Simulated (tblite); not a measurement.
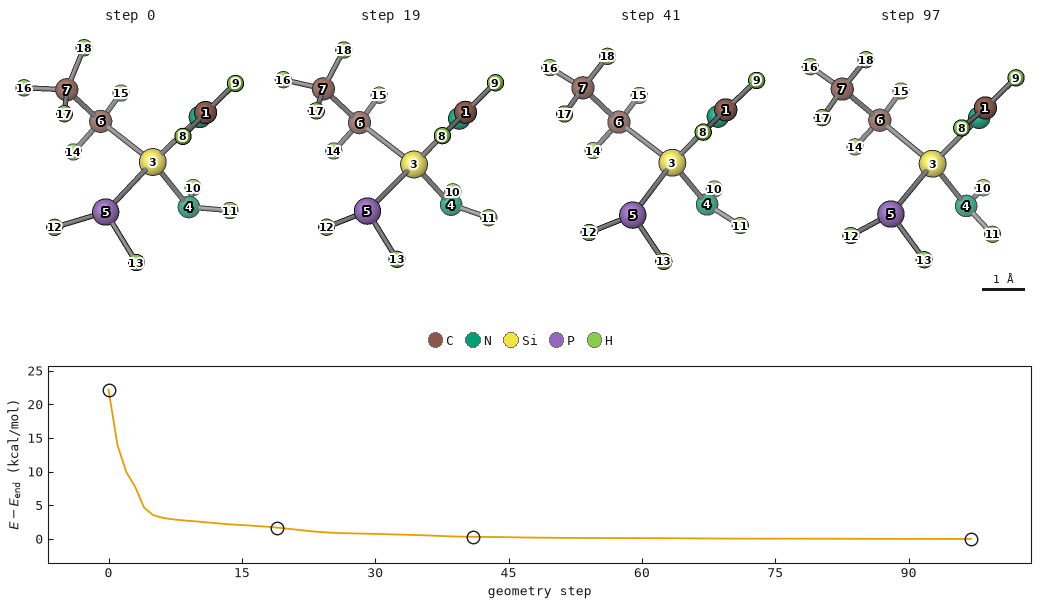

Frames of a relaxation of C₃H₁₁N₂PSi, marked on the history of the run. A ball-and-stick model, seen from a free direction.

Theory: GFN2-xTB geometry optimisation, gas phase in tblite. 

Q: Describe the path.

A: An H atom moves most after the best rigid fit: 0.71 Å. Largest moves by element: H 0.71 Å, P 0.22 Å, C 0.13 Å, N 0.07 Å, Si 0.04 Å. Some distances before and after: H–P 1.462 → 1.383 Å, N–Si 1.799 → 1.731 Å, H–N 1.070 → 1.008 Å, P–Si 2.207 → 2.266 Å. Among the angles between lasting bonds that change: H–P–H 108.0° → 92.1°, Si–P–H 108.9° → 94.8°, Si–P–H 106.2° → 95.0°. Among other motions, groups turn about N–Si by about 35°, C–C by about 25°. Over 97 geometry steps the energy falls by 22.2 kcal/mol. From step 0 to 19: an H atom moves most (0.29 Å), energy −20.5 kcal/mol. From step 19 to 41: H atoms move most (0.36 Å), energy −1.36 kcal/mol. From step 41 to 97: an H atom moves most (0.29 Å), energy −0.32 kcal/mol.

The GFN2-xTB geometry optimisation behind this (18 atoms in its input) took 0.81 s of wall time on one thread of Arm Neoverse V1, with a peak memory of 0.18 GiB. The host was shared, so the time is rough.
